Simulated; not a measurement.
# Sb on Ru(0001), hcp start, 2x2 cell: photoemission fingerprints, part 3 of 4

Aim: how the adsorbate changes the work function, the valence spectrum and the core levels in Sb on Ru(0001), hcp start, 2x2 cell. Spin–orbit coupling is left out of the bands throughout.

DFT, PBE, plane-wave PAW, scalar-relativistic; PAW set soft_1.

So far, work function, upper face (eV): step 2 (the clean face) 5.03; step 3 (relaxation) 4.67.

**4. Bands by layer (continued)**

Maxima picked by a test of local sharpness, so broad peaks and shoulders can be missing; peaks within 0.45 eV of a curve's cut are left out. Valence peaks, by row:

```
photon energy (eV)  binding energy (eV)  height (% of the maximum within 13 eV)  main shell  its share (%)
              21.2                  5.1                                   64.06       Ru 4d          99.44
              21.2                  4.1                                   74.39       Ru 4d           99.3
              21.2                 3.45                                   59.24       Ru 4d           98.6
              21.2                  2.7                                   93.18       Ru 4d          97.45
              21.2                 2.05                                     100       Ru 4d          97.93
              21.2                 0.45                                   59.24       Ru 4d           96.6
               100                 28.4                                    5539       Sb 4d            100
               100                 8.95                                     100       Sb 5s          92.73
               100                  5.1                                   60.55       Ru 4d          80.72
               100                 4.35                                   64.58       Ru 4d          87.73
               100                 4.15                                   65.04       Ru 4d          89.42
               100                  2.7                                   89.44       Ru 4d          81.67
               100                 2.05                                   90.48       Ru 4d          85.64
               100                 0.45                                   56.72       Ru 4d          80.76
              1487                 28.4                                   471.9       Sb 4d          99.98
              1487                 8.95                                   13.96       Sb 5s          78.43
              1487                  5.1                                   65.27       Ru 4d          95.52
              1487                 4.15                                   73.78       Ru 4d          97.76
              1487                  3.5                                   59.56       Ru 4d          97.02
              1487                  2.7                                   91.24       Ru 4d          96.32
              1487                    2                                     100       Ru 4d          96.98
              1487                  0.4                                   58.79       Ru 4d          95.66
              2150                 28.4                                   470.8       Sb 4d          99.98
              2150                 8.95                                   18.71       Sb 5s          82.81
              2150                 5.15                                   65.66       Ru 4d          93.33
              2150                 4.15                                    73.4       Ru 4d          96.74
              2150                  3.5                                   59.55       Ru 4d          95.74
              2150                  2.7                                   91.06       Ru 4d          94.89
              2150                    2                                     100       Ru 4d           95.8
              2150                  0.4                                   59.04       Ru 4d          93.98
              5415                 28.4                                   457.2       Sb 4d          99.98
              5415                 8.95                                   53.39       Sb 5s          90.43
              5415                 5.15                                   70.48       Ru 4d          79.41
              5415                 4.35                                   73.01       Ru 4d          87.37
              5415                 4.15                                   72.41       Ru 4d          89.77
              5415                 3.45                                   60.05       Ru 4d          87.05
              5415                  2.7                                    91.4       Ru 4d          86.37
              5415                 1.95                                     100       Ru 4d          88.01
              5415                  0.4                                   60.51       Ru 4d          84.34
```

The planar mean, electrostatic potential oscillates, so the rows of the table below give means over windows of 1 Å about each position, cut where the curve ends. Its maxima inside the range that stand out by 2 % of the span (Å: eV): 8.5: -1.69, 10.7: -1.92, 12.9: -2.24, 15.1: 0.226. Its minima: 7.5: -27.0, 9.7: -27.2, 11.7: -27.3, 13.9: -27.1, 15.9: -1.64.

From the Fermi level. Table of planar mean, electrostatic potential by z; means over each step:

```
z (Å)  planar mean, electrostatic potential (eV)
    0                                       4.89
    1                                       5.02
    2                                       5.08
    3                                       5.08
    4                                       5.07
    5                                       4.94
    6                                       3.23
    7                                      -14.6
    8                                      -14.9
    9                                      -11.8
   10                                      -18.6
   11                                      -8.93
   12                                      -21.2
   13                                      -7.32
   14                                      -22.2
   15                                      -2.07
   16                                      -1.22
   17                                       2.59
   18                                       4.51
   19                                       4.66
   20                                       4.67
   21                                       4.67
   22                                       4.68
   23                                       4.77
```

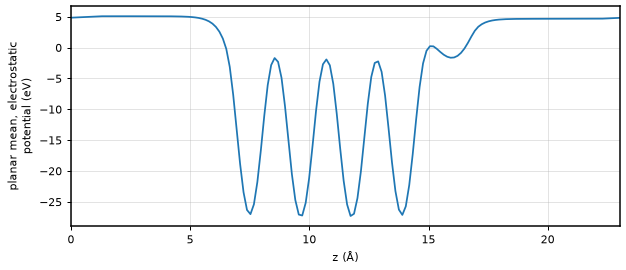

Planar mean, electrostatic potential, plotted against z.

Shapes are the site's partial DOS without matrix elements, which overweights lines from ligand s bands. Intensity, Ru L-beta2 against emission energy less the core level's binding energy, zero at the Fermi level; read off at these points:

```
emission energy less the core level's binding energy (eV)  intensity, Ru L-beta2 (% of the unpolarised maximum)
                                                    -27.5                                                 0.363
                                                    -25.0                                                 0.444
                                                    -22.5                                                 0.567
                                                    -20.0                                                 0.748
                                                    -17.5                                                  1.04
                                                    -15.0                                                  1.53
                                                    -12.5                                                  2.51
                                                    -10.0                                                  5.04
                                                     -7.5                                                  14.6
                                                     -5.0                                                  70.0
                                                     -2.5                                                  99.3
                                                      0.0                                                  49.3
```

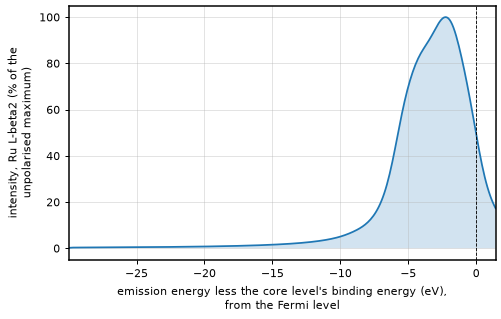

Intensity, Ru L-beta2 against emission energy less the core level's binding energy.

Window up to 0.8 eV. Shell moments, by row:

```
element  shell  occupied states an atom  centre of occupied part (eV)  rms width of occupied part (eV)  centre up to the window's top (eV)  rms width up to the window's top (eV)
     Sb     5s                    1.824                        -7.907                             2.24                              -7.891                                  2.268
     Sb     5p                    3.094                        -1.974                            1.354                              -1.715                                  1.478
     Sb     4d                    9.996                        -28.38                           0.5628                              -28.38                                 0.5813
     Ru     5s                   0.7144                        -4.101                            2.124                              -3.816                                  2.333
     Ru    5p*                   0.1719                        -2.643                             1.84                              -2.295                                  1.987
     Ru     4d                    7.121                        -2.864                            1.635                              -2.471                                  1.873
```

The spectra weight each projected shell by its atomic cross section (Dirac–Hartree–Slater) and angular factor, for unpolarised light with the analyser at 60° from the beam. Broadening, on top of any smearing of the DOS itself: a Gaussian of 0.1 eV and a Lorentzian of 0.1 eV plus 0 times the binding energy (full widths), Fermi edge at 300 K. Each atom is damped by exp[−depth/(λ cos θ)], θ = 60° from the normal, λ from the universal curve. Curves are cut 10 eV under the photon energy, above any shell that the free atom's threshold puts out of reach, or at the lower edge of the window: 11.2 eV at 21.2 eV, 30 eV at 100 eV, 30 eV at 1486.7 eV, 30 eV at 2150 eV and 30 eV at 5414.7 eV. A star in tables and legends marks shells that hold the states left over by the projection (1.2 % of the filled ones), a stand-in for orbitals that the files don't project on. Dipole terms alone, which is rough above 3 keV; no background, satellites or final-state effects.

How the area divides among the shells (%):

```
shell  21.2 eV  100 eV  1486.7 eV  2150 eV  5414.7 eV
Sb 5s      0.0     2.0        1.0      1.4        4.3
Sb 5p      1.9     1.3        1.2      1.5        3.3
Sb 4d      0.0    83.6       31.0     30.8       28.8
Ru 5s      0.0     1.0        1.3      2.0        6.5
Ru 4d     97.9    12.2       65.5     64.2       56.7
```

Cross sections used, in Mb an electron:

```
shell  21.2 eV  100 eV  1486.7 eV  2150 eV  5414.7 eV
Sb 5s    0.016   0.037     7.3e-4   3.7e-4     6.4e-5
Sb 5p     0.97   0.016     5.0e-4   2.4e-4     3.0e-5
Sb 4d        -    0.29     0.0043   0.0016     8.5e-5
Ru 5s    0.017   0.015     2.4e-4   1.2e-4     2.0e-5
Ru 4d      3.8   0.021     0.0013   4.3e-4     1.9e-5
```

Regions along c: top from 13.0 to 20.0 Å, middle from 10.2 to 13.0 Å, bottom from 3.5 to 10.2 Å.

The largest force component on a free atom is 0.110 eV/Å, so the geometry isn't quite at rest for these settings. At the Fermi level the DOS is 19.45 states/eV a cell, and on the broadened curves Ru 4d holds 90 % of the total there.

**5. A slab without images along the normal**

Cutting the Coulomb interaction along the normal removes the images by another route.

input.yaml

```yaml
crystal:
  lattice:
    - [5.44, 0.0, 0.0]
    - [2.72, 4.7111781966, 0.0]
    - [0.0, 0.0, 23.17]
  atoms:
    - { symbol: Sb, position: [0.3334717632, 0.3333314363, 0.6899245482] }
    - { symbol: Ru, position: [5.0482e-06, -2.3e-08, 0.5980261659] }
    - { symbol: Ru, position: [0.5081332205, -0.0162625475, 0.5996797715] }
    - { symbol: Ru, position: [-0.0162067613, 0.5081042498, 0.5996827356] }
    - { symbol: Ru, position: [0.5081588824, 0.5081567161, 0.5996770163] }
    - { symbol: Ru, position: [0.8331483173, 0.3337104289, 0.5081923017] }
    - { symbol: Ru, position: [0.3333320951, 0.3333335207, 0.5088969519] }
    - { symbol: Ru, position: [0.833148018, 0.8331444644, 0.508195579] }
    - { symbol: Ru, position: [0.3337132501, 0.833145135, 0.508188833] }
    - { symbol: Ru, position: [0.0, 0.0, 0.416055244] }
    - { symbol: Ru, position: [0.5, 0.0, 0.416055244] }
    - { symbol: Ru, position: [0.0, 0.5, 0.416055244] }
    - { symbol: Ru, position: [0.5, 0.5, 0.416055244] }
    - { symbol: Ru, position: [0.833333333, 0.333333333, 0.323694432] }
    - { symbol: Ru, position: [0.333333333, 0.333333333, 0.323694432] }
    - { symbol: Ru, position: [0.833333333, 0.833333333, 0.323694432] }
    - { symbol: Ru, position: [0.333333333, 0.833333333, 0.323694432] }
  periodic: [true, true, false]
kpoints:
  mp_grid: { grid: [12, 12, 1] }
scf:
  occupations: { method: fermi_dirac, width: 0.05 }
  n_extra_bands: 17
hamiltonian:
  xc: pbe
  pseudopotentials: { kind: paw, paw: { folder: soft_1 } }
output:
  forces: true
  write_potential: true
  volumetric_format: []
  dos:
    projected:
      site_lists:
        adsorbate: [0]
        layer_1: [1, 2, 3, 4]
        layer_2: [5, 6, 7, 8]
        layer_3: [9, 10, 11, 12]
        other_layers: [13, 14, 15, 16]
    de: 0.05
    e_range: [-30, 12]
    method: { smearing: { sigma: 0.15, scheme: gaussian } }
```

Run with:

```sh
$ dft run input.yaml --threads 8 --pin off --max-ram 40960MiB --backend cuda --events-out ev --progress --plain --runs-dir out
```

Numbers of over 12 decimals in the logs are rounded to 6 here.

The program printed:

```text
Warning: crystal.periodic: the lattice vector that does not repeat stood 0.000° off the slab's normal, 23.170 Å along it as the deck builds it. The run solves the slab on a vector along the normal, 40.771 Å long, with every atom where it was (on the deck's vector they left 14.68 Å outside them, and the widest stretch free of ions among them is 2.14 Å). A fractional position that the run reports is one of the run's ce [...]
[...]
SCF 1 converged in 11 iterations: F = -100537.526631 eV  dr2 = 2.71e-8
[...]
SCF converged after 11 iterations
[...]
the weakly bound empty levels are not read free of the cell's end (no_gap_told)
```

It took 9.5 s on 1 × NVIDIA GB200 with 8 threads of Arm Neoverse V2, shared host; peak memory 1.9 GiB.

This step gave:

* free energy: -100537.5266 eV
* energy at zero smearing: -100537.4475 eV
* Fermi energy: -4.875 eV

The planar mean, electrostatic potential oscillates, so the rows of the table below give means over windows of 2.5 Å about each position, cut where the curve ends. Its maxima inside the range that stand out by 2 % of the span (Å: eV): 8.5: -1.87, 10.8: -2.01, 12.9: -2.21, 15.1: 0.279. Its minima: 7.5: -27.1, 9.6: -27.4, 11.8: -27.4, 13.9: -27.1, 16.0: -1.65.

From the Fermi level. Table of planar mean, electrostatic potential by z; means over each step:

```
z (Å)  planar mean, electrostatic potential (eV)
  0.0                                       5.08
  2.5                                       5.08
  5.0                                       4.66
  7.5                                      -11.9
 10.0                                      -13.6
 12.5                                      -15.6
 15.0                                      -7.83
 17.5                                       3.23
 20.0                                       4.66
 22.5                                       4.67
 25.0                                       4.67
 27.5                                       4.67
 30.0                                       4.67
 32.5                                       4.94
 35.0                                       5.08
 37.5                                       5.08
 40.0                                       5.08
```

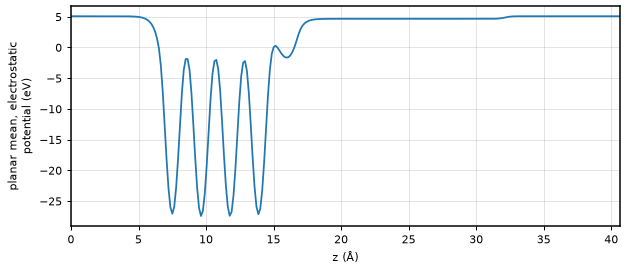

Planar mean, electrostatic potential, plotted against z.

Side by side:

```
                               quantity  this run  base run  difference
DOS at the Fermi level (states/eV/cell)    19.454    19.454     -2.0e-4
```

The work function move by 0.00 eV at most against the base run, so this change doesn't matter for them.

**6. Z+1 stand-in on atom 2**

System of this step: SbRu15Rh. The cell holds 17 atoms: 1 Sb, 1 Rh and 15 Ru. Its edges and angles: a = 5.440 Å, b = 5.440 Å, c = 23.170 Å, α = 90.0°, β = 90.0°, γ = 60.0°. It derives from Ru. Regions: ad, 1 atom (1 Sb); L1, 4 atoms (1 Rh and 3 Ru); L2, 4 atoms (4 Ru); L3, 4 atoms (4 Ru); rest, 4 atoms (4 Ru). Vacuum lies along c.

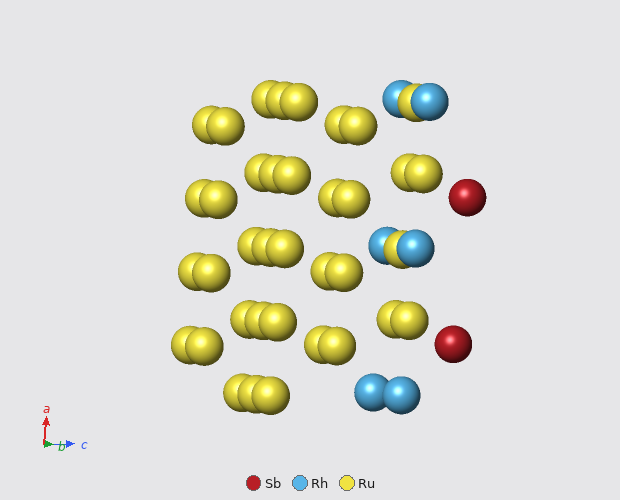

The cell of this step (antimony red, rhodium blue, ruthenium yellow). 2×1×1 cells are drawn. Some periodic images of atoms are drawn too.

An atom with a screened core hole acts much like the next element, so total energies with that element on different sites give core-level shifts.

Changes to input.yaml since step 5:

```diff
@@ -7,3 +7,3 @@
     - { symbol: Sb, position: [0.3334717632, 0.3333314363, 0.6899245482] }
-    - { symbol: Ru, position: [5.0482e-06, -2.3e-08, 0.5980261659] }
+    - { symbol: Rh, position: [5.0482e-06, -2.3e-08, 0.5980261659] }
     - { symbol: Ru, position: [0.5081332205, -0.0162625475, 0.5996797715] }
@@ -23,3 +23,2 @@
     - { symbol: Ru, position: [0.333333333, 0.833333333, 0.323694432] }
-  periodic: [true, true, false]
 kpoints:
@@ -28,3 +27,3 @@
   occupations: { method: fermi_dirac, width: 0.05 }
-  n_extra_bands: 17
+  n_extra_bands: 16
 hamiltonian:
@@ -36,12 +35,4 @@
   volumetric_format: []
-  dos:
-    projected:
-      site_lists:
-        adsorbate: [0]
-        layer_1: [1, 2, 3, 4]
-        layer_2: [5, 6, 7, 8]
-        layer_3: [9, 10, 11, 12]
-        other_layers: [13, 14, 15, 16]
-    de: 0.05
-    e_range: [-30, 12]
-    method: { smearing: { sigma: 0.15, scheme: gaussian } }
+efield:
+  axis: 3
+  dipole_correction: true
```

The program printed:

```text
[...]
Crystal: 17 atoms, lattice volume = 593.820 Å³
Basis set: ecut = 420 eV, 11531 PW (Γ), exchange–correlation on 80×80×320 points (8 copies of the dense FFT grid, shifted against one another)
Bands: 152, of which v1, the nominal top of the filled ones, is band 136 counted from 1 (135 counted from 0)
Symmetry: 1 space group operations
[...]
k-points: 74 of 144 (time reversal used)
[...]
SCF iter   1: F=—  HF=-101071.998988 eV  |F-HF|=—  |Δ(HF+E_count)|=         —  Δρ=7.05e-2  dr2=4.08e1  ethr=3.10e-3  p=0.000 e·Å  D=1.65e-6 V/Å  ΔV_dip=-0.00 eV  dr2_dipole=6.67e-1  V_vac-E_F(+/−)=5.90/5.90 eV  ⟨swp⟩=7.5  Hψ=45798  notcnv=0
[...]
SCF iter   6: F=—  HF=-101061.969306 eV  |F-HF|=—  |Δ(HF+E_count)|=   1.81e-3  Δρ=3.01e-4  dr2=8.76e-4  ethr=2.75e-6  p=0.065 e·Å  D=2.00e-2 V/Å  ΔV_dip=-0.46 eV  dr2_dipole=2.38e-4  V_vac-E_F(+/−)=4.66/5.12 eV  ⟨swp⟩=2.9  Hψ=20260  notcnv=0  defer=1
[...]
SCF 1 converged in 11 iterations: F = -101061.968539 eV  dr2 = 2.71e-8
[...]
SCF converged after 11 iterations
[...]
```

Wall time 7.2 s (1 × NVIDIA GB200 with 8 threads); peak memory 1.5 GiB; 26 s of CPU time.

Numbers from this step:

| Property | Result |
| --- | --- |
| free energy | -101061.9685 eV |
| energy at zero smearing | -101061.8840 eV |
| smearing term TS | 0.1690 eV |
| Fermi energy | 6.188 eV |

(Part 3 of 4 ends here.)

[Logs are printed without paths, hosts, clocks, repeated set-up lines and the standing remarks that a program may print on its own settings, such as how far it seeks lower states.]

[Hosts, paths, dates, database ids (printed as entryN), source tags and the programs' standing remarks are cut or masked in the printed files.]

[Maps of the electrostatic potential energy from the program leave out the sawtooth potential of an applied field or a dipole correction, so their vacuum need not be flat; work functions include it.]
